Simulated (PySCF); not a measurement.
## Electronic structure of C₂H₃ClNSi (SMILES N#C[SiH]CCl) (doublet) in real space

```yaml
atoms:
  - { symbol: N, position_ang: [3.0710, -0.5474, -0.0376] }
  - { symbol: C, position_ang: [2.0239, -0.0663, -0.0887] }
  - { symbol: Si, position_ang: [0.3911, 0.7174, -0.3665] }
  - { symbol: C, position_ang: [-1.0406, -0.4598, 0.0709] }
  - { symbol: Cl, position_ang: [-2.5806, 0.3593, -0.3548] }
  - { symbol: H, position_ang: [0.2482, 2.0866, 0.0890] }
  - { symbol: H, position_ang: [-1.0156, -1.4014, -0.4739] }
  - { symbol: H, position_ang: [-1.0885, -0.6791, 1.1372] }
```

Geometry: GFN2-xTB.

All numbers below come from UKS B3LYP, pcH-1 on C Cl H N Si, non-relativistic, mean-field spin-orbit, GIAO in PySCF 2.14.0, density-fitted response routines.

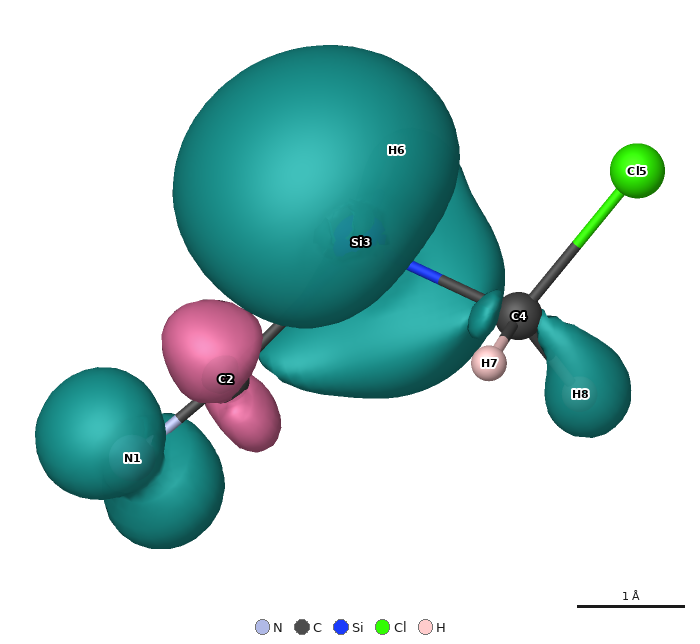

Figure 1. Isosurfaces of the spin density (α minus β) at +0.015 (teal) and −0.015 e/Å³ (pink), seen at an oblique angle.

**Describe the spin distribution.**

The unpaired spin (1 electron) lies mostly on Si3 (about 0.7) and N1 (about 0.1), in electrons by Hirshfeld's partition.

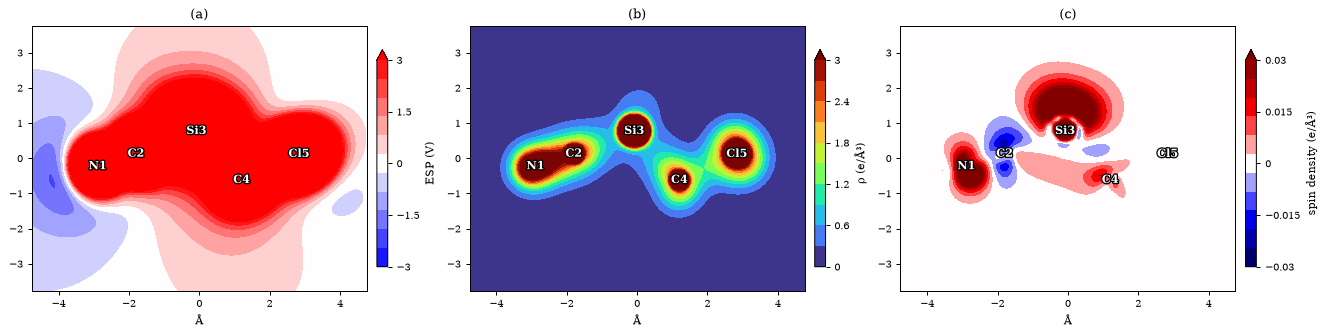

Figure 2. (a) molecular electrostatic potential; (b) total electron density; (c) spin density on the plane of atoms C2, Si3 and C4.

**Describe what can be read from this map.**

Atoms in the plane: N, C, Si and Cl.
C–N (1.15 Å): ρ at the midpoint is about 3.6 e/Å³.
C–Cl (1.80 Å): ρ is about 1.3 e/Å³ halfway.
C–Si (1.83 Å): ρ is about 0.93 e/Å³ halfway.
C–Si (1.90 Å): ρ is about 0.92 e/Å³ halfway.

In this plane, outside the dense part of the molecule, the potential is most negative (−1.9 V) near N1.

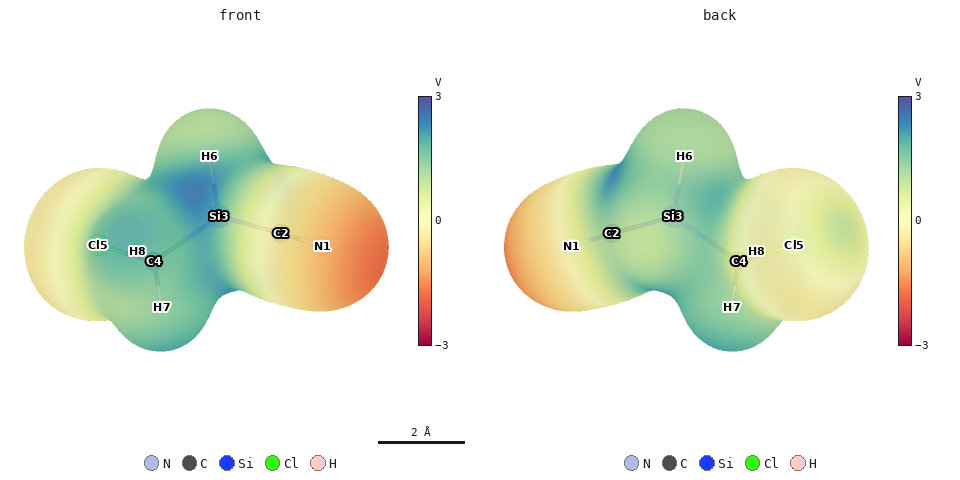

Figure 3. The electrostatic potential painted on the density surface at 0.004 e/bohr³, seen from the front and from behind; red is negative and blue positive.

**Describe the electrostatic potential map.**

The most negative region (about −1.8 V) lies over N1, the most positive (about +2.5 V) over Si3. Cl5 shows a σ-hole: about +0.9 V at the tip opposite its bond, against about −0.1 V on its flanks. N1 is a likely acceptor of a hydrogen bond.

Cost: the PySCF run behind this (8 atoms in its input) took 60 s on one thread of Intel Xeon at 2.5 GHz, with a peak memory of 0.65 GiB. The host was shared with other jobs.
